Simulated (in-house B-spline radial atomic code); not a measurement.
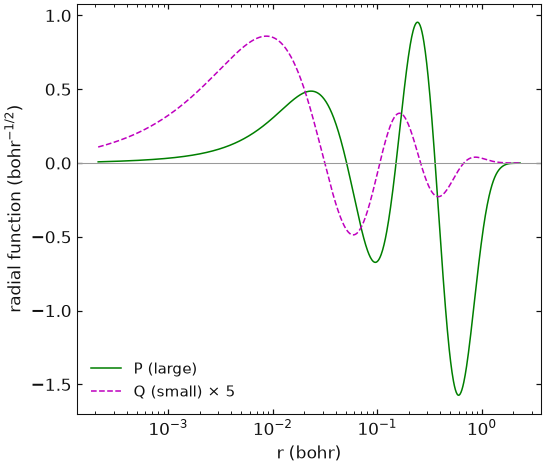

Pu²⁹⁺ (Z = 94, 65 electrons); electrons: [Kr] 4d10 4f14 5s2 5p3 (open shells shared over both j by 2j + 1). Level of theory: Dirac-Coulomb relativistic LDA (MacDonald-Vosko exchange, VWN5), spherical fractional occupations, Fermi nucleus, basis-set limit. Computed with an in-house B-spline radial code.

```
Z = 94
electrons = 65.0
configuration = [Kr] 4d10 4f14 5s2 5p3
hamiltonian = dirac
method = lda_x_rel,vwn
spin_polarised = False
nucleus = fermi
rms_radius = 5.8948
mass_number = 244
atomic_mass = 244.064204401
speed_of_light = 137.035999084
```

The plot shows the large and small radial components of one occupied spinor.

Question: Which spinor (n, l, j) is it?

Answer: It is 5p1/2. The spinor has κ = 1: the large component has l = 1 and 3 radial nodes (r = 0.0508, 0.151 and 0.357 bohr), the small one has l = 0. The small component carries 0.15 % of the norm; ⟨r⟩ = 0.610 bohr and the eigenvalue is −976.8 eV. The nodes of P give n − l − 1 and its extent picks the shell; Q has as many nodes as P for κ < 0 and one more for κ > 0.

Timing: the run behind this needed 1.5 s (wall time) on one thread (processor not recorded).
